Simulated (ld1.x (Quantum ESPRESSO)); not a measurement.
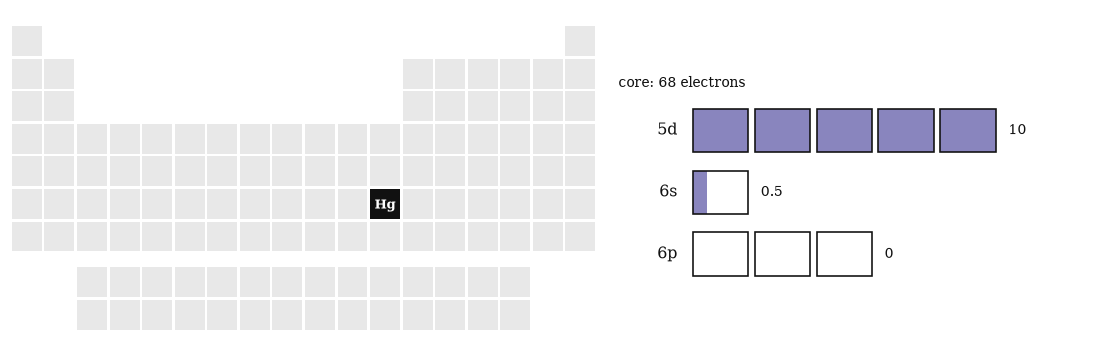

Left, the place of mercury in the periodic table; right, the valence shells of the reference configuration: a box for each of the 2l + 1 orbitals, shaded by the share of the shell that is filled, with the electron count at the right.

# Run report: Hg, pseudopotential generation

System: mercury (Hg, Z = 80), core [Xe] 4f14, reference valence 5d10 6s0.5 6p0 (an ion of charge +1.5), valence charge 12.
Method: PAW potential, PBE, fully relativistic, made with ld1.x (Quantum ESPRESSO) 7.5.

**Input file**
```
 &input
   title='Hg', zed=80., rel=2, dft='PBE', iswitch=3,
   config='[Xe] 4f14 5d10 6s0.5 6p0', rel_dist='average',
   nld=5, rlderiv=3.25, eminld=-4.0, emaxld=5.0, deld=0.02
 /
 &inputp
   pseudotype=3, lpaw=.true., tm=.true., lloc=-2, rcloc=2.35,
   nlcc=.true., new_core_ps=.true.,
   which_augfun='PSQ', rmatch_augfun_nc=.true.,
   file_pseudopw='Hg.UPF', file_wfcaegen='ae.wfc', file_wfcncgen='nc.wfc', file_beta='beta', file_chi='chi', file_wfcusgen='us.wfc'
 /
6
6S  1  0   0.50   0.00  1.80  2.40  0.0
6S  1  0   0.00   0.10  1.80  2.40  0.0
6P  2  1   0.00   0.00  2.50  3.00  0.0
6P  2  1   0.00   4.00  2.50  3.00  0.0
5D  3  2  10.00   0.00  1.25  1.70  0.0
5D  3  2   0.00   1.65  1.25  1.70  0.0
 &test
   configts(1)='5d10 6s0.5 6p0'
 /
```

Launched with:
```bash
ld1.x < Hg.in > Hg.out
```

**Log**
```
     Program LD1 v.7.5
     --------------------------- All-electron run ----------------------------

     Hg
     dirac relativistic calculation

     atomic number is 80.00
     dft =PBE   lsd =0 sic =0 latt =0  beta=0.20 tr2=1.0E-14
     Exchange-correlation= PBE
                           (   1   4   3   4   0   0   0)
     mesh =1279 r(mesh) =  98.78773 a.u. xmin = -7.00 dx = 0.01250
     1 Ry =  13.60569312 eV, c = 137.03599908

     n l j   nl                  e(Ry)          e(Ha)          e(eV)
     Spin orbit split results
     1 0 0.5 1S 1( 2.00)     -6104.9665     -3052.4832    -83062.3007
     2 0 0.5 2S 1( 2.00)     -1081.9147      -540.9574    -14720.1996
     2 1 0.5 2P 1( 2.00)     -1037.8791      -518.9395    -14121.0641
     2 1 1.5 2P 1( 4.00)      -894.6968      -447.3484    -12172.9705
     3 0 0.5 3S 1( 2.00)      -257.4921      -128.7461     -3503.3590
     3 1 0.5 3P 1( 2.00)      -237.7037      -118.8519     -3234.1240
     3 1 1.5 3P 1( 4.00)      -205.9880      -102.9940     -2802.6094
     4 0 0.5 4S 1( 2.00)       -57.4140       -28.7070      -781.1576
     4 1 0.5 4P 1( 2.00)       -48.9367       -24.4683      -665.8176
     4 1 1.5 4P 1( 4.00)       -41.2789       -20.6394      -561.6274
     3 2 1.5 3D 1( 4.00)      -173.3141       -86.6571     -2358.0589
     3 2 2.5 3D 1( 6.00)      -166.5204       -83.2602     -2265.6252
     5 0 0.5 5S 1( 2.00)        -9.6939        -4.8470      -131.8925
     5 1 0.5 5P 1( 2.00)        -6.9021        -3.4511       -93.9085
     5 1 1.5 5P 1( 4.00)        -5.5615        -2.7808       -75.6686
     4 2 1.5 4D 1( 4.00)       -27.4480       -13.7240      -373.4488
     4 2 2.5 4D 1( 6.00)       -26.0206       -13.0103      -354.0289
     4 3 2.5 4F 1( 6.00)        -8.2254        -4.1127      -111.9120
     4 3 3.5 4F 1( 8.00)        -7.9173        -3.9586      -107.7198
     5 2 1.5 5D 1( 4.00)        -1.8271        -0.9136       -24.8596
     5 2 2.5 5D 1( 6.00)        -1.6878        -0.8439       -22.9635
     6 0 0.5 6S 1( 0.50)        -1.3934        -0.6967       -18.9579
     6 1 0.5 6P 1( 0.00)        -0.8921        -0.4461       -12.1377
     6 1 1.5 6P 1( 0.00)        -0.7859        -0.3930       -10.6930
     Averaged results
     1 0     1S 1( 2.00)     -6104.9665     -3052.4832    -83062.3007
     2 0     2S 1( 2.00)     -1081.9147      -540.9574    -14720.1996
     2 1     2P 1( 6.00)      -942.4242      -471.2121    -12822.3351
     3 0     3S 1( 2.00)      -257.4921      -128.7461     -3503.3590
     3 1     3P 1( 6.00)      -216.5599      -108.2800     -2946.4476
     4 0     4S 1( 2.00)       -57.4140       -28.7070      -781.1576
     4 1     4P 1( 6.00)       -43.8315       -21.9157      -596.3575
     3 2     3D 1(10.00)      -169.2379       -84.6189     -2302.5986
     5 0     5S 1( 2.00)        -9.6939        -4.8470      -131.8925
     5 1     5P 1( 6.00)        -6.0084        -3.0042       -81.7486
     4 2     4D 1(10.00)       -26.5916       -13.2958      -361.7969
     4 3     4F 1(14.00)        -8.0493        -4.0247      -109.5165
     5 2     5D 1(10.00)        -1.7435        -0.8718       -23.7220
     6 0     6S 1( 0.50)        -1.3934        -0.6967       -18.9579
     6 1     6P 1( 0.00)        -0.8213        -0.4107       -11.1745

     final scf error:  3.3E-15 reached in  27 iterations

     Etot =  -39322.917491 Ry,  -19661.458746 Ha, -535015.548088 eV

     Ekin =   45387.457183 Ry,   22693.728592 Ha,  617527.814066 eV
     Encl =  -99152.052992 Ry,  -49576.026496 Ha,-1349032.405518 eV
     Eh   =   15188.412381 Ry,    7594.206190 Ha,  206648.877875 eV
     Exc  =    -746.734063 Ry,    -373.367032 Ha,  -10159.834511 eV

     normalization and overlap integrals

     s(1S/1S) =  1.000000  <r> =   0.0166  <r2> =    0.0004  r(max) =   0.0102
     s(2S/2S) =  1.000000  <r> =   0.0692  <r2> =    0.0057  r(max) =   0.0589
     s(2P/2P) =  1.000000  <r> =   0.0569  <r2> =    0.0041  r(max) =   0.0442
     s(2P/2P) =  1.000000  <r> =   0.0656  <r2> =    0.0052  r(max) =   0.0513
     s(3S/3S) =  1.000000  <r> =   0.1801  <r2> =    0.0372  r(max) =   0.1662
     s(3P/3P) =  1.000000  <r> =   0.1704  <r2> =    0.0339  r(max) =   0.1561
     s(3P/3P) =  1.000000  <r> =   0.1863  <r2> =    0.0403  r(max) =   0.1704
     s(4S/4S) =  1.000000  <r> =   0.3990  <r2> =    0.1799  r(max) =   0.3746
     s(4P/4P) =  1.000000  <r> =   0.4011  <r2> =    0.1833  r(max) =   0.3746
     s(4P/4P) =  1.000000  <r> =   0.4353  <r2> =    0.2154  r(max) =   0.4037
     s(3D/3D) =  1.000000  <r> =   0.1621  <r2> =    0.0309  r(max) =   0.1327
     s(3D/3D) =  1.000000  <r> =   0.1670  <r2> =    0.0326  r(max) =   0.1378
     s(5S/5S) =  1.000000  <r> =   0.9027  <r2> =    0.9143  r(max) =   0.8336
     s(5P/5P) =  1.000000  <r> =   0.9725  <r2> =    1.0687  r(max) =   0.8763
     s(5P/5P) =  1.000000  <r> =   1.0692  <r2> =    1.2930  r(max) =   0.9565
     s(4D/4D) =  1.000000  <r> =   0.4425  <r2> =    0.2264  r(max) =   0.3987
     s(4D/4D) =  1.000000  <r> =   0.4536  <r2> =    0.2377  r(max) =   0.4088
     s(4F/4F) =  1.000000  <r> =   0.4793  <r2> =    0.2773  r(max) =   0.3653
     s(4F/4F) =  1.000000  <r> =   0.4860  <r2> =    0.2852  r(max) =   0.3699
     s(5D/5D) =  1.000000  <r> =   1.4240  <r2> =    2.3807  r(max) =   1.1394
     s(5D/5D) =  1.000000  <r> =   1.4811  <r2> =    2.5811  r(max) =   1.1829
     s(6S/6S) =  1.000000  <r> =   2.4415  <r2> =    6.7247  r(max) =   2.1022
     s(6P/6P) =  1.000000  <r> =   3.0013  <r2> =   10.2227  r(max) =   2.5357
     s(6P/6P) =  1.000000  <r> =   3.3110  <r2> =   12.3991  r(max) =   2.8376

     ------------------------ End of All-electron run ------------------------

     --------------------- Generating PAW atomic setup --------------------

      Generating local potential from pseudized AE potential:
      Matching radius rcloc =   2.3500
      Enforcing V''(0)=0 (lloc=-2)

      Local pseudo, rcloc= 2.323 Estimated cut-off energy=     5.85 Ry

      Computing core charge for nlcc:

       r > 0.97 : true rho core
      Core charge pseudized with two Bessel functions
      Integrated core pseudo-charge :  20.00

     Fully relativistic calculation: |psi|^2

     Wfc 6S LC norm =  0.99991356 SC norm =  0.00008536 missing  0.00000107
     Speed at rcutus      0.577 a.u.,  v/c =  0.004213,  (v/c)^2 =  0.00001775

     Wfc 6P LC norm =  0.99994536 SC norm =  0.00005433 missing  0.00000031
     Speed at rcutus      0.454 a.u.,  v/c =  0.003313,  (v/c)^2 =  0.00001098

     Wfc 6P LC norm =  0.99995521 SC norm =  0.00004149 missing  0.00000330
     Speed at rcutus      0.497 a.u.,  v/c =  0.003623,  (v/c)^2 =  0.00001313

     Wfc 5D LC norm =  0.99974181 SC norm =  0.00025817 missing  0.00000002
     Speed at rcutus      0.960 a.u.,  v/c =  0.007007,  (v/c)^2 =  0.00004910

     Wfc 5D LC norm =  0.99976051 SC norm =  0.00023928 missing  0.00000022
     Speed at rcutus      1.021 a.u.,  v/c =  0.007449,  (v/c)^2 =  0.00005549
      Wfc-us  6S rcutus= 2.382  Estimated cut-off energy=     8.23 Ry
      Wfc-us  6S rcutus= 2.382  Estimated cut-off energy=    11.43 Ry
      Wfc-us  6P rcutus= 2.983  Estimated cut-off energy=     8.71 Ry
      Wfc-us  6P rcutus= 2.983  Estimated cut-off energy=     8.51 Ry
      Wfc-us  6P rcutus= 2.983  Estimated cut-off energy=     9.40 Ry
      Wfc-us  6P rcutus= 2.983  Estimated cut-off energy=     8.46 Ry
      Wfc-us  5D rcutus= 1.721  Estimated cut-off energy=    39.43 Ry
      Wfc-us  5D rcutus= 1.721  Estimated cut-off energy=    39.25 Ry
      Wfc-us  5D rcutus= 1.721  Estimated cut-off energy=    66.86 Ry
      Wfc-us  5D rcutus= 1.721  Estimated cut-off energy=    64.94 Ry

     Required augmentation: PSQ   radius:    3.000000

     Q pseudized with Bessel functions
     Expected ecutrho=     261.0477 due to l1=  2   l2=  2

 %%%%%%%%%%%%%%%%%%%%%%%%%%%%%%%%%%%%%%%%%%%%%%%%%%%%%%%%%%%%%%%%%%%%%%%%%%%%%%
     Error in routine new_paw_hamiltonian (1):
     negative rho
 %%%%%%%%%%%%%%%%%%%%%%%%%%%%%%%%%%%%%%%%%%%%%%%%%%%%%%%%%%%%%%%%%%%%%%%%%%%%%%

     stopping ...
```

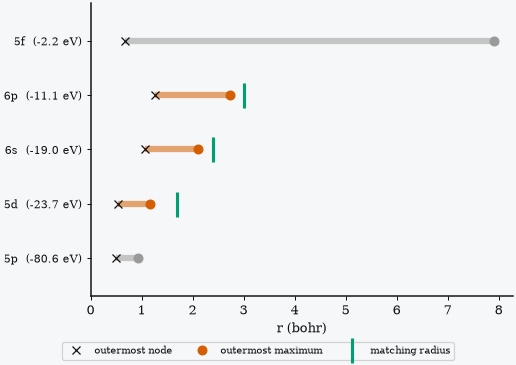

Outer shells of the all-electron reference atom: each bar runs from the outermost node (or the nucleus) to the outermost maximum of u(r); the tick is the radius chosen for the pseudo-wave. Shells without a tick have no pseudo-wave of their own. Levels, nodes and maxima are from ld1.x, scalar-relativistic.

- Radii against the shells: 5d: 1.70 bohr, outside the maximum; 6s: 2.40 bohr, outside the maximum; 6p: 3.00 bohr, outside the maximum.

**What the run reported**

| quantity | value |
| --- | --- |
| outcome | ended with an error |
| hardware | 1 CPU thread, shared host |
| wall time | 0.89 s |

**Diagnosis**

The generator stopped with the message “new_paw_hamiltonian: negative rho”. In words: the spherical valence density built from the smooth waves and the augmentation charge turned negative at some radius.
